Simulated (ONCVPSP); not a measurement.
## Nd: pseudopotential generation (part 1 of 2)

- system: neodymium (Nd, Z = 60), core [Kr] 4d10 4f3, reference valence 5s2 5p6 5d1 6s1.75 6p0.25, valence charge 11.
- method: ONCV potential, PBE, scalar-relativistic, made with ONCVPSP 4.0.1

## Input file
```
# ATOM AND REFERENCE CONFIGURATION
# atsym  z   nc   nv     iexc    psfile
  Nd 60.00   10    5        4      upf
#
#   n    l    f
    1    0    2.00
    2    0    2.00
    2    1    6.00
    3    0    2.00
    3    1    6.00
    3    2   10.00
    4    0    2.00
    4    1    6.00
    4    2   10.00
    4    3    3.00
    5    0    2.00
    5    1    6.00
    5    2    1.00
    6    0    1.75
    6    1    0.25
#
# PSEUDOPOTENTIAL AND OPTIMIZATION
# lmax
    2
#
#   l,   rc,      ep,       ncon, nbas, qcut
    0    2.80    0.00    4    7    4.10
    1    2.40    0.00    4    7    5.20
    2    4.00    0.00    4    9    3.40
#
# LOCAL POTENTIAL
# lloc, lpopt,  rc(5),   dvloc0
    4    5    1.65   -1.00
#
# VANDERBILT-KLEINMAN-BYLANDER PROJECTORs
# l, nproj, debl
    0    2    2.20
    1    2    1.00
    2    3    3.60
#
# MODEL CORE CHARGE
# icmod, fcfact, rcfact
    4    0.65    0.00
#
# LOG DERIVATIVE ANALYSIS
# epsh1, epsh2, depsh
   -3.00    5.00    0.02
#
# OUTPUT GRID
# rlmax, drl
    6.00    0.01
#
# TEST CONFIGURATIONS
# ncnf
    4
# nvcnf
#   n    l    f
    5
    5    0    2.00
    5    1    6.00
    5    2    1.00
    6    0    2.00
    6    1    0.00
#
    5
    5    0    2.00
    5    1    6.00
    5    2    1.00
    6    0    1.00
    6    1    0.00
#
    5
    5    0    2.00
    5    1    6.00
    5    2    1.00
    6    0    0.00
    6    1    0.00
#
    5
    5    0    2.00
    5    1    6.00
    5    2    1.50
    6    0    1.50
    6    1    0.00
#
```

Launched with:
```bash
oncvpsp.x < Nd.dat > Nd.out
```

## Output (extracts)
```
ONCVPSP  (Optimized Norm-Conservinng Vanderbilt PSeudopotential)
scalar-relativistic version 4.0.1

#   n    l    f        energy (Ha)
    1    0    2.00    -1.5952903E+03
    2    0    2.00    -2.5823979E+02
    2    1    6.00    -2.3086225E+02
    3    0    2.00    -5.6255424E+01
    3    1    6.00    -4.7622971E+01
    3    2   10.00    -3.5650400E+01
    4    0    2.00    -1.1396762E+01
    4    1    6.00    -8.5640577E+00
    4    2   10.00    -4.5361945E+00
    4    3    3.00    -2.6495526E-01
    5    0    2.00    -1.6173306E+00
    5    1    6.00    -9.1796608E-01
    5    2    1.00    -1.1651775E-01
    6    0    1.75    -1.4867606E-01
    6    1    0.25    -5.4687889E-02

Reference configufation results
  iterations    28
  all-electron total energy (Ha)   -9.62389337D+03

Begin loop to  construct optimized pseudo wave functions
and semi-local pseudopoentials for all angular momenta

Calculating optimized projector #   1

 for l=   0

    Fraction of norm inside rc  0.989013
    Optimizing pswf for qcut=   4.09 a_B^-1,  ecut=   8.38 Ha
    Residual kinetic energy error=  2.60D-06 Ha

    Energy error per electron        Cutoff
         Ha          eV             Ha
         0.01000     0.27211        2.38
         0.00100     0.02721        3.43
         0.00010     0.00272        5.93
         0.00001     0.00027        7.46

Calculating optimized projector #   2

 for l=   0

    Fraction of norm inside rc  0.148798
    Optimizing pswf for qcut=   4.09 a_B^-1,  ecut=   8.38 Ha
    Residual kinetic energy error=  2.40D-05 Ha

    Energy error per electron        Cutoff
         Ha          eV             Ha
         0.01000     0.27211        2.03
         0.00100     0.02721        4.11
         0.00010     0.00272        7.14
         0.00001     0.00027       11.85

Calculating optimized projector #   1

 for l=   1

    Fraction of norm inside rc  0.888369
    Optimizing pswf for qcut=   5.20 a_B^-1,  ecut=  13.52 Ha
    Residual kinetic energy error=  4.16D-06 Ha

    Energy error per electron        Cutoff
         Ha          eV             Ha
         0.01000     0.27211        4.29
         0.00100     0.02721        5.72
         0.00010     0.00272       10.43
         0.00001     0.00027       12.68

Calculating optimized projector #   2

 for l=   1

    Fraction of norm inside rc  0.030085
    Optimizing pswf for qcut=   5.20 a_B^-1,  ecut=  13.52 Ha
    Residual kinetic energy error=  2.19D-06 Ha

    Energy error per electron        Cutoff
         Ha          eV             Ha
         0.01000     0.27211        2.92
         0.00100     0.02721        4.49
         0.00010     0.00272        8.30
         0.00001     0.00027       11.84

   Wellstate for l =  2  n = 10
     eigenvalue =   3.4835
     asymptotic potential =   3.9835
     half-point radius =  6.5370

   Wellstate for l =  2  n = 13
     eigenvalue =   7.0835
     asymptotic potential =   7.5835
     half-point radius =  6.6412

Calculating optimized projector #   1

 for l=   2

    Fraction of norm inside rc  0.830748
    Optimizing pswf for qcut=   3.40 a_B^-1,  ecut=   5.78 Ha
    Residual kinetic energy error=  1.32D-05 Ha

    Energy error per electron        Cutoff
         Ha          eV             Ha
         0.01000     0.27211        3.40
         0.00100     0.02721        4.42
         0.00010     0.00272        5.25
         0.00001     0.00027        6.12

Calculating optimized projector #   2

 for l=   2

    Fraction of norm inside rc  0.205173
    Optimizing pswf for qcut=   3.40 a_B^-1,  ecut=   5.78 Ha
    Residual kinetic energy error=  4.09D-03 Ha

    Energy error per electron        Cutoff
         Ha          eV             Ha
         0.01000     0.27211        5.59
         0.00100     0.02721       14.68
         0.00010     0.00272       24.64
         0.00001     0.00027       32.23

Calculating optimized projector #   3

 for l=   2

    Fraction of norm inside rc  0.134637
    Optimizing pswf for qcut=   3.40 a_B^-1,  ecut=   5.78 Ha
    Residual kinetic energy error=  4.61D-01 Ha

    Energy error per electron        Cutoff
         Ha          eV             Ha
         0.01000     0.27211       18.99
         0.00100     0.02721       29.79
         0.00010     0.00272       36.27
         0.00001     0.00027       48.59

Construct Vanderbilt / Kleinmman-Bylander projectors

B matrix Hermiticity error, ll=   0
   1   2    1.0756E-04

  Orthonormal projector coefficients  5.9937E+00  9.9257E-01

B matrix Hermiticity error, ll=   1
   1   2    3.8369E-05

  Orthonormal projector coefficients  4.9908E+00  7.7169E-01

B matrix Hermiticity error, ll=   2
   1   2    1.5226E-04
   1   3   -1.8576E-04
   2   3    8.8408E-05

  Orthonormal projector coefficients  6.6447E+00  1.6179E+00  7.0587E-01

Model core correction analysis
  based on d2Exc/dn_idn_j

d2excae - all-electron derivatives

   -2.626769D-02   -2.295280D-02   -9.121331D-03   -1.659607D-03
   -8.621190D-04
   -2.295278D-02   -2.304082D-02   -1.275613D-02   -2.660134D-03
   -9.119733D-04
   -9.121113D-03   -1.275598D-02   -1.788068D-02   -1.408043D-02
   -7.750970D-03
   -1.659207D-03   -2.659283D-03   -1.407691D-02   -2.443692D-02
   -1.962575D-02
   -8.620695D-04   -9.116026D-04   -7.743206D-03   -1.961626D-02
   -2.575907D-02

d2excps - pseudofunction derivatives with no core correction

   -4.240187D-02   -2.789140D-02   -8.014077D-03   -3.210011D-03
   -1.245548D-03
   -2.789213D-02   -2.709495D-02   -1.292617D-02   -3.078219D-03
   -1.145653D-03
   -8.013576D-03   -1.292560D-02   -2.081438D-02   -1.488836D-02
   -7.819190D-03
   -3.210635D-03   -3.077288D-03   -1.488461D-02   -2.481986D-02
   -1.974718D-02
   -1.245587D-03   -1.145300D-03   -7.811174D-03   -1.973735D-02
   -2.584285D-02

rms 2nd derivative error    3.707898E-03

rmatch, rhocmatch    1.1820    3.7705

Coarse scan for minimum error
  matrix elements: rms 2nd-derivative errors (mHa)
  column index : amplitude prefactor to rhocmatch
  row index : scale prefactor to rmatch

         1.500  2.000  2.500  3.000  3.500  4.000  4.500  5.000  5.500  6.000

  1.0    2.461  2.222  2.029  1.868  1.733  1.618  1.519  1.432  1.356  1.289
  1.1    2.216  1.933  1.705  1.519  1.367  1.241  1.138  1.055  0.989  0.939
  1.2    1.968  1.647  1.396  1.201  1.055  0.952  0.887  0.857  0.856  0.876
  1.3    1.725  1.380  1.131  0.968  0.887  0.875  0.916  0.989  1.081  1.182
  1.4    1.497  1.157  0.964  0.911  0.966  1.083  1.227  1.380  1.532  1.681
  1.5    1.301  1.023  0.968  1.077  1.262  1.470  1.680  1.882  2.073  2.254
  1.6    1.164  1.026  1.154  1.399  1.671  1.938  2.190  2.426  2.645  2.849
  1.7    1.118  1.177  1.461  1.798  2.128  2.436  2.720  2.980  3.220  3.441
  1.8    1.185  1.437  1.832  2.231  2.602  2.940  3.247  3.525  3.780  4.013
  1.9    1.352  1.758  2.229  2.673  3.075  3.434  3.757  4.048  4.312  4.553

Nelder-Mead iteration
 converged in   7 steps
amplitude prefactor, scale prefactor
    5.4756    1.1869

Optimized Teter model core charge

d2excps - pseudofunction derivatives with core correction

   -2.670184D-02   -2.219084D-02   -7.687043D-03   -1.853982D-03
   -8.694454D-04
   -2.219053D-02   -2.450908D-02   -1.289457D-02   -2.609982D-03
   -9.625966D-04
   -7.686474D-03   -1.289406D-02   -2.090667D-02   -1.484868D-02
   -7.805686D-03
   -1.853542D-03   -2.609021D-03   -1.484492D-02   -2.469974D-02
   -1.971702D-02
   -8.693919D-04   -9.622291D-04   -7.797671D-03   -1.970718D-02
   -2.583101D-02

rms 2nd derivative error    8.527317E-04

Pseudoatom total energy  -34.550566

Diagnostic tests using Vanderbilt-Kleinman-Bylander pseudopotentials
  1 or more projectors used as specified by nproj input data

   l    rcore       rmatch      e in        delta e   norm test  slope test

   0   2.8139847   2.8994233  -1.6173306   0.0000004   1.0001138   1.0001013
   0   2.8139847   2.8994233  -0.1486761   0.0000003   1.0000159   1.0000130

   1   2.4086529   2.4817849  -0.9179661  -0.0000006   1.0000838   1.0000873
   1   2.4086529   2.4817849  -0.0546879   0.0000008   1.0000257   1.0000228

   2   4.0050006   4.1266011  -0.1165177  -0.0000002   0.9999017   0.9999033
run_diag: lschvkbbe ERROR   2   6   2  60  3.48348225E+00  3.65588506E+00
   2   4.0050006   4.1266011   3.4834822   0.1724028   0.0085975   0.0157129
run_diag: lschvkbbe ERROR   3   7   2  60  7.08348225E+00  7.35937918E+00
   2   4.0050006   4.1266011   7.0834822   0.2758969   0.0878153   0.2150417

 Testing for bound ghosts
   n   l    E NL Schr. Eq   E Basis Diag.   E Cutoff

   1   0       -1.617330       -1.617322     24.23
   2   0       -0.148676       -0.142732     24.23

   2   1       -0.917967       -0.917964     38.57
   3   1       -0.054687        0.001583     38.57

   3   2       -0.116518       -0.116471     34.59

 Testing for highly-localized positive-energy ghosts
       l    <radius>/rc     E Basis Diag.   E Cutoff

       0        0.468348        1.097593     24.23  WARNING - GHOST(+)

Test configuration 0

   n   l     f        eae           eps        diff
   1   0  2.0000-1595.29028965
   2   0  2.0000 -258.23978628
   2   1  6.0000 -230.86224958
   3   0  2.0000  -56.25542388
   3   1  6.0000  -47.62297109
   3   2 10.0000  -35.65040011
   4   0  2.0000  -11.39676216
   4   1  6.0000   -8.56405771
   4   2 10.0000   -4.53619451
   4   3  3.0000   -0.26495526
   5   0  2.0000   -1.61733062   -1.61733018    4.42D-07
   5   1  6.0000   -0.91796608   -0.91796669   -6.09D-07
   5   2  1.0000   -0.11651775   -0.11651794   -1.93D-07
   6   0  1.7500   -0.14867606   -0.14867580    2.55D-07
   6   1  0.2500   -0.05468789   -0.05468706    8.32D-07

    Total energies and differences
      AE_ref= -9.62389337D+03  AE_tst= -9.62389337D+03  dif=  0.00D+00
      PS_ref= -3.45505664D+01  PS_tst= -3.45505664D+01  dif=  1.42D-14
      PSP excitation error= -1.42D-14

Test configuration 1

   n   l     f        eae           eps        diff
   1   0  2.0000-1595.27893241
   2   0  2.0000 -258.22852363
   2   1  6.0000 -230.85098872
   3   0  2.0000  -56.24417012
   3   1  6.0000  -47.61171756
   3   2 10.0000  -35.63914698
   4   0  2.0000  -11.38548548
   4   1  6.0000   -8.55278154
   4   2 10.0000   -4.52492427
   4   3  3.0000   -0.25372313
   5   0  2.0000   -1.60599877   -1.60510175    8.97D-04
   5   1  6.0000   -0.90675296   -0.90615827    5.95D-04
   5   2  1.0000   -0.10746439   -0.10731661    1.48D-04
   6   0  2.0000   -0.14219234   -0.14208100    1.11D-04

    Total energies and differences
      AE_ref= -9.62389337D+03  AE_tst= -9.62391672D+03  dif= -2.34D-02
      PS_ref= -3.45505664D+01  PS_tst= -3.45739107D+01  dif= -2.33D-02
      PSP excitation error= -5.75D-06

Test configuration 2

   n   l     f        eae           eps        diff
   1   0  2.0000-1595.50337012
   2   0  2.0000 -258.45194122
   2   1  6.0000 -231.07446748
   3   0  2.0000  -56.46731521
   3   1  6.0000  -47.83486956
   3   2 10.0000  -35.86228940
   4   0  2.0000  -11.60862349
   4   1  6.0000   -8.77591558
   4   2 10.0000   -4.74799998
   4   3  3.0000   -0.47643113
   5   0  2.0000   -1.82883847   -1.83430223   -5.46D-03
   5   1  6.0000   -1.12915552   -1.13319143   -4.04D-03
   5   2  1.0000   -0.31502535   -0.31648011   -1.45D-03
   6   0  1.0000   -0.32192991   -0.32298477   -1.05D-03

    Total energies and differences
      AE_ref= -9.62389337D+03  AE_tst= -9.62368649D+03  dif=  2.07D-01
      PS_ref= -3.45505664D+01  PS_tst= -3.43432861D+01  dif=  2.07D-01
      PSP excitation error= -4.04D-04

Test configuration 3

   n   l     f        eae           eps        diff
   1   0  2.0000-1595.76699754
   2   0  2.0000 -258.71408187
   2   1  6.0000 -231.33670407
   3   0  2.0000  -56.72876458
   3   1  6.0000  -48.09633231
   3   2 10.0000  -36.12378197
   4   0  2.0000  -11.86995979
   4   1  6.0000   -9.03725107
   4   2 10.0000   -5.00925945
   4   3  3.0000   -0.73671241
   5   0  2.0000   -2.08884053   -2.10449166   -1.57D-02
   5   1  6.0000   -1.38717787   -1.39859280   -1.14D-02
   5   2  1.0000   -0.55287079   -0.55512120   -2.25D-03

    Total energies and differences
      AE_ref= -9.62389337D+03  AE_tst= -9.62326629D+03  dif=  6.27D-01
      PS_ref= -3.45505664D+01  PS_tst= -3.39207145D+01  dif=  6.30D-01
      PSP excitation error= -2.78D-03

Test configuration 4

   n   l     f        eae           eps        diff
   1   0  2.0000-1595.24911175
   2   0  2.0000 -258.19726038
   2   1  6.0000 -230.81977322
   3   0  2.0000  -56.21357099
   3   1  6.0000  -47.58111324
   3   2 10.0000  -35.60838172
   4   0  2.0000  -11.35486628
   4   1  6.0000   -8.52206980
   4   2 10.0000   -4.49397349
   4   3  3.0000   -0.22309154
   5   0  2.0000   -1.57525389   -1.57503623    2.18D-04
   5   1  6.0000   -0.87828663   -0.87712523    1.16D-03
   5   2  1.5000   -0.08934100   -0.08895398    3.87D-04
   6   0  1.5000   -0.13188277   -0.13114659    7.36D-04

    Total energies and differences
      AE_ref= -9.62389337D+03  AE_tst= -9.62389738D+03  dif= -4.02D-03
      PS_ref= -3.45505664D+01  PS_tst= -3.45546517D+01  dif= -4.09D-03
      PSP excitation error=  6.92D-05
```

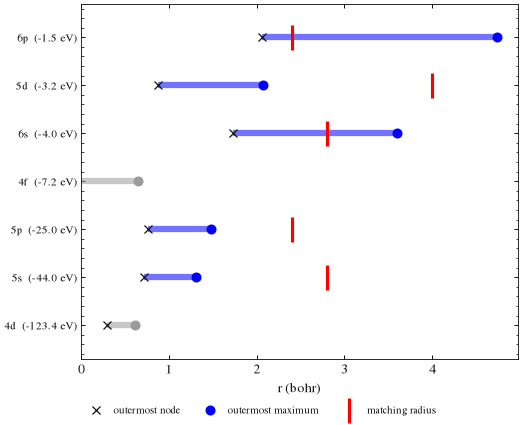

Outer shells of the all-electron reference atom: each bar runs from the outermost node (or the nucleus) to the outermost maximum of u(r); the tick is the radius chosen for the pseudo-wave. Shells without a tick have no pseudo-wave of their own. Levels, nodes and maxima are from ld1.x, scalar-relativistic.

- Radii against the shells: 5s: 2.80 bohr, outside the maximum; 5p: 2.40 bohr, outside the maximum; 6s: 2.80 bohr, between node and maximum; 5d: 4.00 bohr, outside the maximum; 6p: 2.40 bohr, between node and maximum.

(Continued in part 2.) Outcome of the run: generated, with a spurious state above the valence levels.

Time and hardware: the ONCVPSP run behind this needed 7.1 s of wall time on one thread (processor not recorded).
